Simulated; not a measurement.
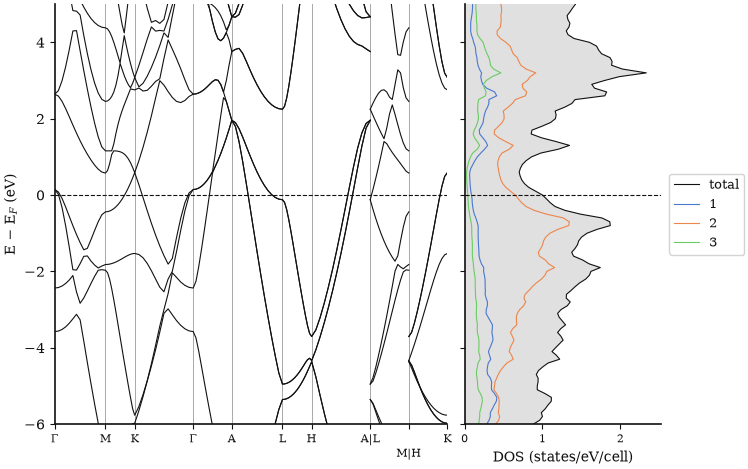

Band structure and density of states. Energies are counted from the Fermi level. The partial curves are projected on Löwdin-orthogonalised atomic shells; they sum to less than the total at higher energies, where shells without a projector contribute.

System: BeAl, space group P6_3/mmc, 4 atoms in the cell.

Computed with an electronic-structure code: DFT PBE, scalar-relativistic, plane waves, PAW, no spin polarisation, 12×12×12 k mesh, 420 eV cutoff.

> Assign each number in the legend. The candidates: Al 3p, Al 3s, Be 2s.

1 is Al 3s; 2 is Al 3p; 3 is Be 2s.

> Metal, semiconductor or insulator?

A metal: 4 bands cross the Fermi level along this path.

The structure is an invented one, so it need not be a known or stable phase.

The PBE single point behind this (4 atoms in its input) took 2.4 min of wall time on one thread of Arm Neoverse V1, with a peak memory of 0.36 GiB. The host was shared, and the program was a development build.
